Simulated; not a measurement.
H5OSbSi

The calculation's input:

```
crystal:
  periodic: [false, false, false]
  atoms:
    - { symbol: O, position_ang: [-1.0642, -0.12544, -0.91711] }
    - { symbol: Si, position_ang: [-0.09912, 0.81886, -0.00979] }
    - { symbol: Sb, position_ang: [1.44974, -0.81581, 1.13899] }
    - { symbol: H, position_ang: [-1.75575, 0.24127, -1.46444] }
    - { symbol: H, position_ang: [-0.46866, -0.91569, -0.8865] }
    - { symbol: H, position_ang: [-0.92216, 1.60572, 0.91059] }
    - { symbol: H, position_ang: [1.65102, -1.67729, -0.29725] }
    - { symbol: H, position_ang: [0.15077, -1.82443, 1.51547] }
basis:
  gaussian: { orbitals: def2-SVP }
hamiltonian:
  xc: r2scan
relax:
  f_tol: 0.02
  max_steps: 50
output:
  orbitals: {}
```

Run with:

```sh
dft run input.yaml --threads 2 --pin off --max-ram 3072MiB --backend cpu --events-out ev --progress --plain --runs-dir out
```

The fields are those of the relaxed geometry.

Core potentials replace the inner electrons of Sb.

Method: RKS r2SCAN/def2-SVP.

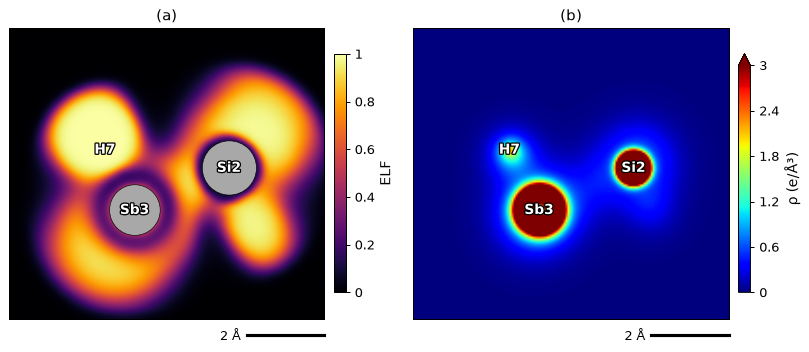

Figure 1. (a) electron localisation function; (b) electron density on the plane of atoms Si2, Sb3 and H7. Grey discs cover the atomic cores in the ELF map.

Describe what can be read from this map.

Answer. Atoms in the plane: Si, Sb and H.
Si–Sb (2.67 Å): ρ is about 0.46 e/Å³ halfway; the ELF peaks at about 0.90 between the atoms; localised, covalent bonding.
Sb–H (1.72 Å): the density is about 1 e/Å³ at the midpoint; the ELF climbs to about 1 towards the hydrogen.
The ELF also peaks beside Si2, away from the bonds: lone-pair regions.

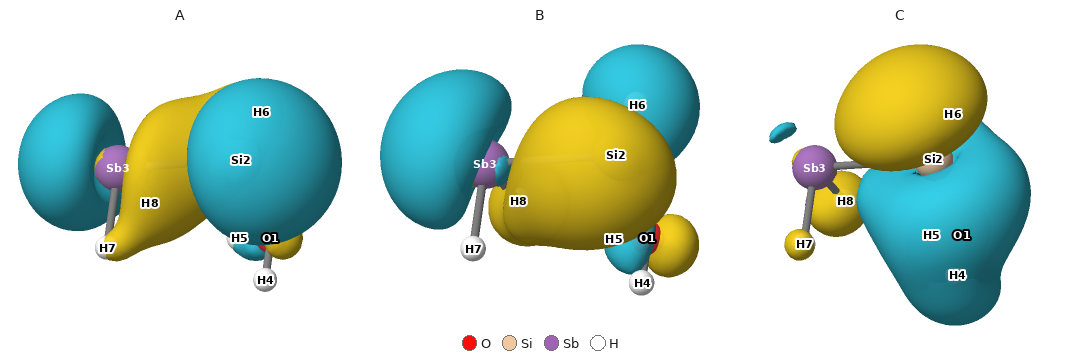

Figure 2. Three frontier orbitals at ±0.08 Å⁻³ᐟ² (yellow and cyan are the two phases), in no order.

Order the three orbitals by energy and name them.

Answer. B is the HOMO−1 (−6.31 eV). It lies mainly on Si2 (about 40 %), Sb3 (about 35 %) and H6 (about 15 %). A is the HOMO (−4.98 eV). It lies mainly on Si2 (about 60 %) and Sb3 (about 35 %). C is the LUMO (−1.49 eV). Its weight (Hirshfeld) is mainly on Si2 (about 60 %), O1 (about 15 %), Sb3 (about 10 %) and H4 (about 5 %).

What is the HOMO–LUMO gap?

Answer. 3.49 eV between the orbital energies.

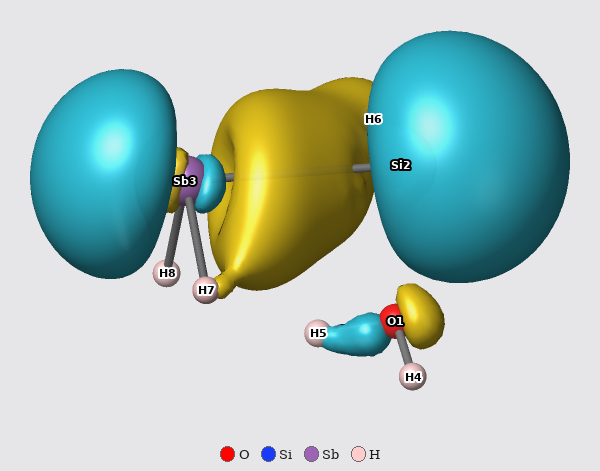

Figure 3. The HOMO at ±0.1 Å⁻³ᐟ² (yellow and cyan are the two phases), seen at a tilt.

Describe this orbital and give its energy.

Answer. It lies mainly on Si2 (about 60 %) and Sb3 (about 35 %). Its energy is −4.98 eV.

The r2SCAN/def2-SVP relaxation behind this (8 atoms in its input) needed 49 s of wall time on 2 threads of Arm Neoverse V1, with a peak memory of 0.14 GiB. The host was shared, so the time is rough. The program was a development build.
